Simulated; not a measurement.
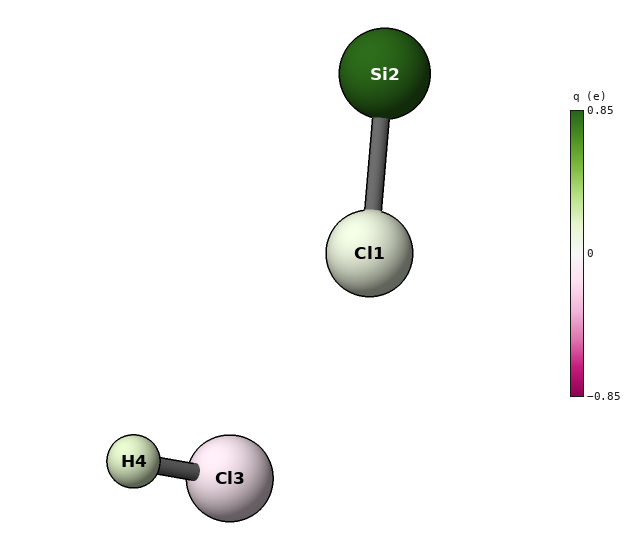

Atoms are coloured by their Mulliken charges. State: charge +1, singlet. Computed geometry: PBE-D4/def2-SVP optimisation. No frequency run is at hand to confirm it as a minimum. Method: RKS PBE-D4/def2-SVP.

Give the Mulliken charges atom by atom.

```csv
atom,value (e)
Cl1,0.10
Si2,0.83
Cl3,−0.11
H4,0.18
```

Mulliken values depend strongly on the basis set and can even reverse the polarity of a bond.

Cost: the run behind this (4 atoms in its input) took 17 s of wall time on 2 threads of Arm Neoverse V1. The host was shared with other jobs. The program was a development build.
